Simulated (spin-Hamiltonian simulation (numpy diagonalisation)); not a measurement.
# Energy levels of V³⁺ in a magnetic field

Levels of a spin Hamiltonian for V³⁺ with the field along x. Spin S = 1; g = 1.9040; D = 3400 MHz; E = 513 MHz.

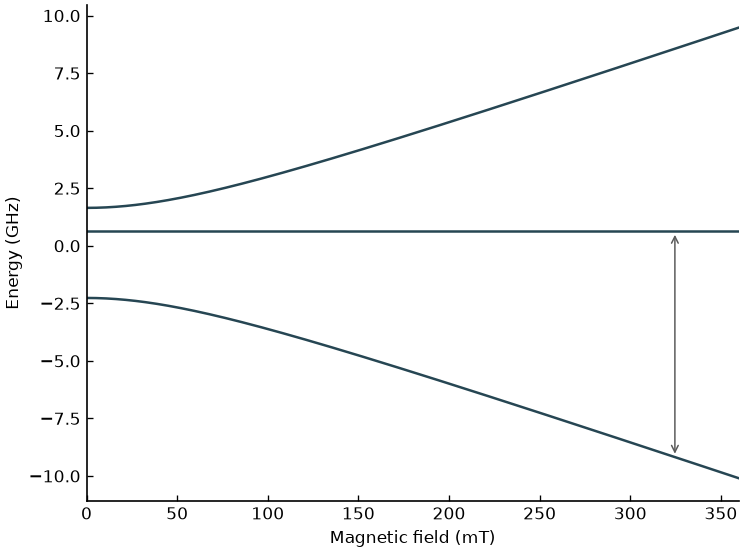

The diagram has 3 levels: 2S + 1 = 3 for the electron spin; the nucleus is left out. At zero field they fall into three groups between 0 and 3910 MHz above the lowest. The splitting is the zero-field splitting of the electron spin. The arrow marks the allowed transition at 9.8 GHz, at 324.6 mT.

Values given without a source come from calculations.
